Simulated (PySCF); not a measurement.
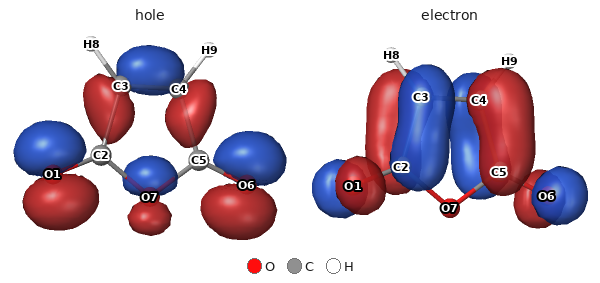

Figure. C4H2O3, SMILES `O=C1C=CC(=O)O1`. Leading natural transition orbital pair of S₂ (TDA singlet states); the surfaces enclose about 78 % of each orbital's density.

Level of theory: CAM-B3LYP/6-311G** (PySCF), at a geometry from GFN2-xTB. No frequency check shows the geometry to be a minimum. Without diffuse functions Rydberg states are missing, so the states' numbers hold for this basis only.

Q: Give its energy, strength and character.

A: 4.80 eV (258 nm), f = 0.000 (dark), n → π*; the leading pair carries 94 %; hole on O1 and O6 (31 % each), O7 (10 %) and C3 and C4 (7 % each), electron on C3 and C4 (16 % each), C2 and C5 (16 % each) and O1 and O6 (15 % each); their centroids lie 0.6 Å apart. In canonical orbitals it is mainly HOMO−2 → LUMO (93 %). The HOMO–LUMO gap is 8.12 eV.

Timing: the PySCF run behind this (9 atoms in its input) took 78 s of wall time on one thread of AMD EPYC 9R45 (Zen 5). The host was shared with other jobs.
